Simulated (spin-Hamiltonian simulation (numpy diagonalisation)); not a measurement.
# Mn⁴⁺: spin levels against field

Levels of a spin Hamiltonian for Mn⁴⁺ with the field along y. Spin S = 3/2; g = 1.9912, 1.9902 and 1.9900 along x, y and z; no zero-field splitting.

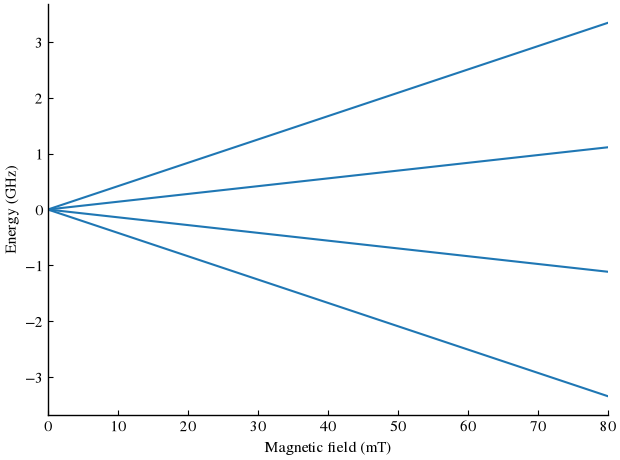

The diagram has 4 levels: 2S + 1 = 4 for the electron spin; the nucleus is left out. At zero field they coincide.

Unless a measurement is named, the values are calculated.
